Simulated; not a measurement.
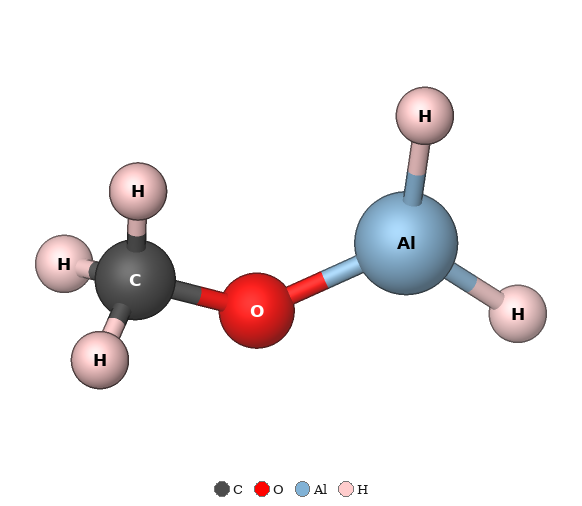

The structure as it stands in the input.

The calculation was set up as follows.

```yaml
crystal:
  periodic: [false, false, false]
  atoms:
    - {symbol: C, position_ang: [-0.458701, 1.087280, -0.422268]}
    - {symbol: O, position_ang: [-0.579766, -0.252191, -0.043855]}
    - {symbol: Al, position_ang: [0.505619, -1.418557, 0.507597]}
    - {symbol: H, position_ang: [-0.793323, 1.217557, -1.456709]}
    - {symbol: H, position_ang: [0.573285, 1.454590, -0.349864]}
    - {symbol: H, position_ang: [-1.088263, 1.716895, 0.215156]}
    - {symbol: H, position_ang: [2.031567, -1.021609, 0.673239]}
    - {symbol: H, position_ang: [-0.098216, -2.841165, 0.820805]}
basis:
  gaussian: {orbitals: def2-SVP}
hamiltonian: {xc: {name: revPBE}}
md: {timestep: 1 fs, n_steps: 20, ensemble: nvt_nose_hoover, temperature: 1500, initial_velocities: maxwell_boltzmann, seed: 417}
```

It was started with:

```sh
dft run in.yaml --threads 4 --pin off --events-out ev --progress --plain --max-ram 10444MiB
```

Output (its end):

```
mean field -9755.26316299 eV, -358.4993088850 hartree, gradient 2.6e-5 eV, S^2 0.000000; 1 other end points of the search recorded, 0 dependent functions left out
the calculation of the forces begins
reference -9755.26320924 eV, -358.4993105847 hartree; 16, 16 occupied and 55, 55 virtual orbitals, 784 factors
md step    20: t =    20.00 fs  T =   623.3 K  F+E_penalty+E_count = -9755.26316299 eV  E_kin = 0.483388 eV  conserved = -9754.78889425 eV  (26 SCF iters)
Total energy: -9755.26320924 eV, -358.4993105847 hartree
Atom 0 at    -0.436636     1.128464    -0.374824 Å, force     1.563211     0.656566    -1.333050 eV/Å
Atom 1 at    -0.638756    -0.239227    -0.127032 Å, force     0.445023    -0.602382     1.498061 eV/Å
Atom 2 at     0.514654    -1.466127     0.537871 Å, force     0.143464     1.471283    -0.985547 eV/Å
Atom 3 at    -0.674730     1.330948    -1.442217 Å, force     0.851246    -0.229589    -0.543748 eV/Å
Atom 4 at     0.550122     1.679616    -0.066534 Å, force    -0.603841    -1.422364    -0.591728 eV/Å
Atom 5 at    -1.113960     1.883190    -0.030892 Å, force    -1.820657     0.187587     1.789919 eV/Å
Atom 6 at     1.987934    -0.936729     0.053413 Å, force    -0.193702    -0.346981     0.335367 eV/Å
Atom 7 at     0.307205    -2.853942     1.333357 Å, force    -0.384745     0.285881    -0.169274 eV/Å
Dipole moment:    -0.007993     0.014178     0.114030 e Å
```

The run converged.

The run behind this (8 atoms in its input) needed 9 s of wall time on 4 threads of Arm Neoverse V2. The host was shared with other jobs. The program was a development build.
